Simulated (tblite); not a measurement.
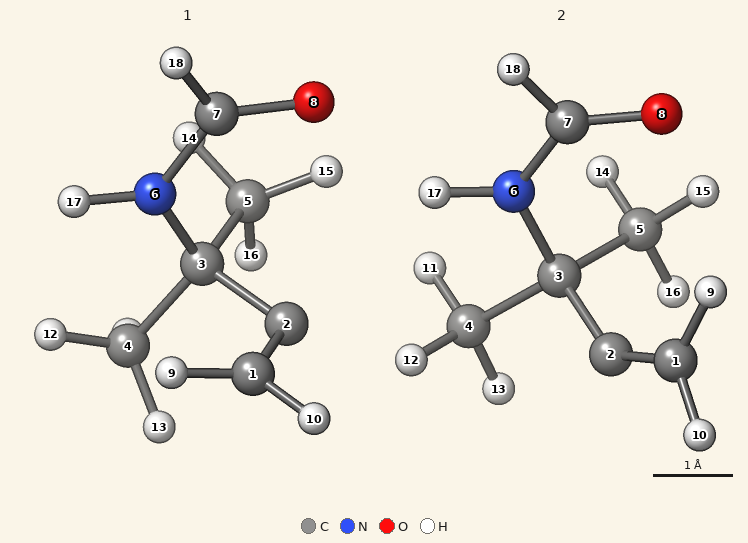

Two geometries of C6H10NO (multiplicity 2), drawn at one scale. One is the start of a relaxation, the other its converged end. A ball-and-stick model, seen from a free direction.

Theory: GFN2-xTB geometry optimisation, gas phase (tblite). 

> Which of the two is the end point?

Structure 2 is the relaxed one. Over 152 geometry steps the energy falls by 1.455 eV. The atom that moves furthest after the best rigid fit is H9 (2.35 Å). Largest moves by element: H 2.35 Å, C 0.76 Å, O 0.46 Å, N 0.23 Å. Near-neighbour distances that change, for instance: N6–C7 1.449 → 1.343 Å, C7–O8 1.266 → 1.206 Å, N6–H17 1.058 → 1.008 Å, C1–C2 1.326 → 1.293 Å. Among the angles between lasting bonds that change: C1–C2–C3 113.9° → 140.7°, H9–C1–H10 122.5° → 114.7°, C2–C1–H10 114.8° → 122.0°. Groups turn about C2–C3 by about 100°, C3–C4 by about 60°, C3–C5 by about 25°.

Timing: the GFN2-xTB geometry optimisation behind this (18 atoms in its input) needed 0.99 s on one thread of Arm Neoverse V1, with a peak memory of 0.24 GiB. The host was shared, so the time is rough.
